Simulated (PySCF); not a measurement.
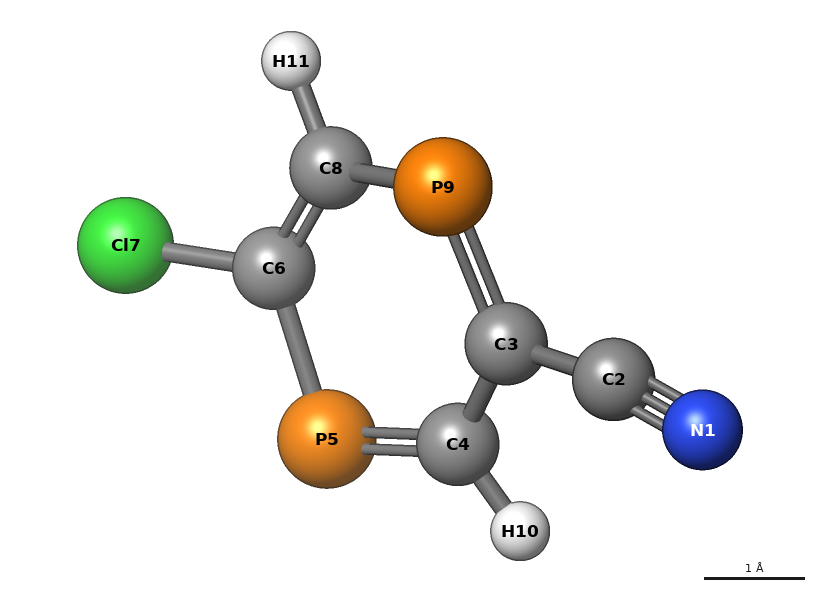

The view is orthographic, and the bar gives the scale. Geometry: a frame of a GFN2-xTB molecular-dynamics simulation, not a minimum.

Reconstruct the coordinates (Å) as seen: x to the right, y up, z towards the viewer, origin at the mean of the atomic positions.

```xyz
11
C5H2ClNP2
N    2.85  -1.12   2.09
C    1.96  -0.62   1.54
C    0.89  -0.26   0.70
C    0.40  -1.27  -0.16
P   -0.91  -1.21  -1.21
C   -1.44   0.50  -1.10
Cl  -2.92   0.73  -1.91
C   -0.86   1.50  -0.35
P    0.26   1.31   1.01
H    1.03  -2.13  -0.19
H   -1.26   2.57  -0.44
```

Run time: the PBE0/pcSseg-1 NMR shielding run behind this (11 atoms in its input) took 20 s of wall time on one thread (processor not recorded).
